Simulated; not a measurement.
# BH5Si···H2O: what the fields show

```yaml
atoms:
  - { symbol: B, position_ang: [0.1547, 0.4059, -0.3362] }
  - { symbol: O, position_ang: [-0.3621, -0.3059, 2.1017] }
  - { symbol: H, position_ang: [-1.2474, 0.1047, 2.1679] }
  - { symbol: H, position_ang: [1.2057, -0.1981, -0.4368] }
  - { symbol: H, position_ang: [-0.8302, -0.0810, -0.8583] }
  - { symbol: Si, position_ang: [0.1124, 2.2052, 0.4659] }
  - { symbol: H, position_ang: [1.0591, 2.3208, 1.6452] }
  - { symbol: H, position_ang: [0.5293, 3.2860, -0.5072] }
  - { symbol: H, position_ang: [-1.2445, 2.6033, 0.9979] }
  - { symbol: H, position_ang: [0.2353, 0.4137, 2.4327] }
```

Not at a stationary point (largest force 0.8 eV/Å).

Computed with RKS PBE-D4/def2-SVP.

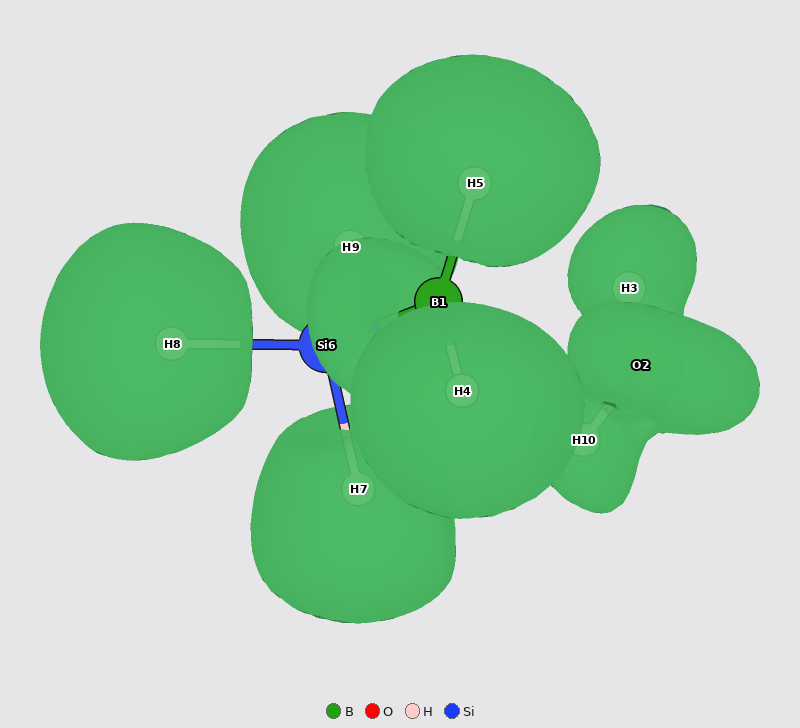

Figure 1. Isosurface of the electron localisation function at 0.8 (green), seen from one side. Core shells and regions of very low density are left out.

### Describe the localisation domains.

At this value the surface marks out one region between bonded B–Si atoms (shared pairs), five regions around hydrogen nuclei and one joined region spread over several atoms (H, O), in which their bonds and any lone pairs are merged.


B1···O2 (2.59 Å): the ELF is about 0.20 at the midpoint. Si–B (1.97 Å): the ELF peaks at about 1 between the atoms: a shared electron pair.

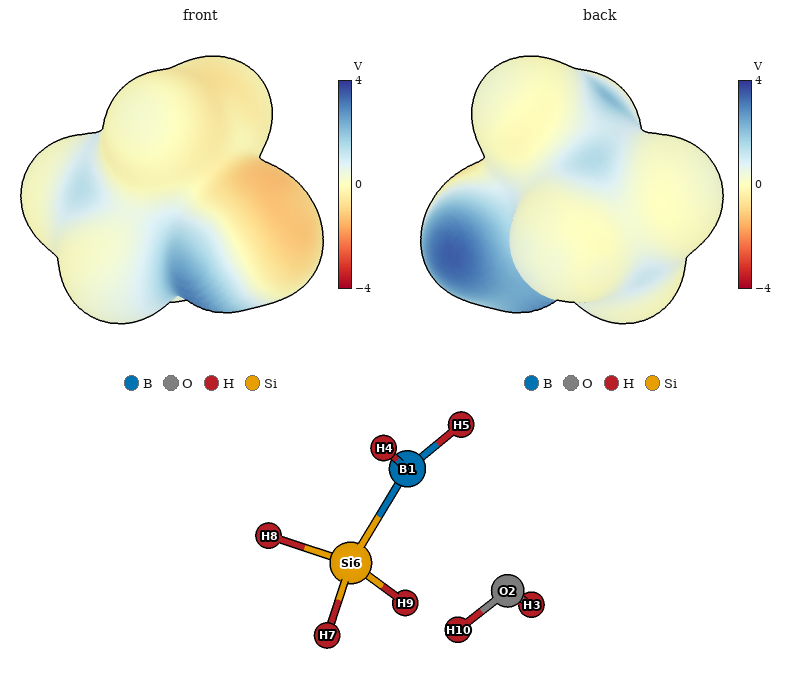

Figure 2. The molecular electrostatic potential painted on the density surface at 0.004 e/bohr³, seen from the front and from behind; red is negative and blue positive. The bare structure is drawn below in the same view.

### Describe the electrostatic potential map.

The most negative region (about −1.3 V) lies over O2, the most positive (about +3.4 V) over H3. O2 is a likely acceptor of a hydrogen bond.

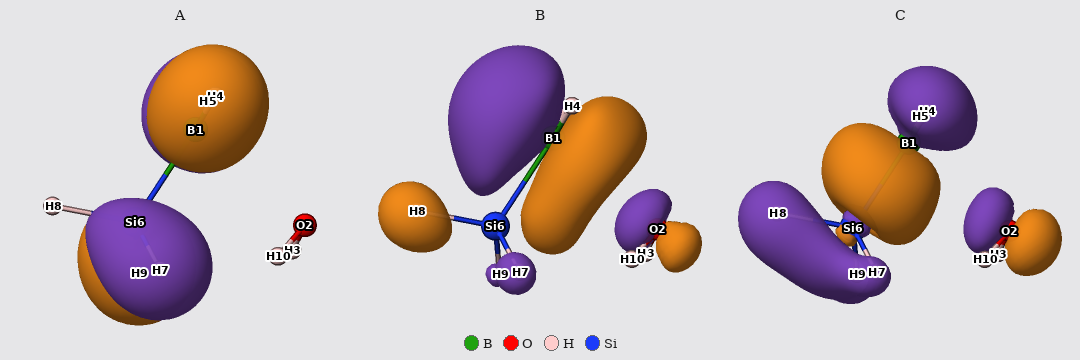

Figure 3. Three frontier orbitals at ±0.1 Å⁻³ᐟ² (orange and purple are the two phases), in no order.

### Which picture is the HOMO−1, the HOMO and the LUMO?

A is the HOMO−1 (−7.68 eV). By Hirshfeld shares it lies mainly on B1 (about 25 %), Si6 (about 20 %), H5 (about 15 %), H4 (about 15 %), H9 (about 15 %) and H7 (about 10 %). C is the HOMO (−6.97 eV). By Hirshfeld shares it lies mainly on B1 (about 35 %), Si6 (about 35 %), O2 (about 10 %), H8 (about 5 %) and H4 (about 5 %). B is the LUMO (−2.64 eV). Its weight (Hirshfeld) is mainly on B1 (about 55 %), Si6 (about 15 %) and O2 (about 10 %).

### What is the HOMO–LUMO gap?

4.33 eV between the orbital energies.

Run time: the PBE-D4/def2-SVP relaxation behind this (10 atoms in its input) took 15 s (wall time) on one thread of Intel Xeon 6975P-C (Granite Rapids), with a peak memory of 0.16 GiB. Launch command: `dft run input.yaml --threads 1 --pin off --max-ram 2048MiB --backend cpu --events-out ev --progress --plain --runs-dir out`. The host was shared, so the time is rough. The program was a development build.
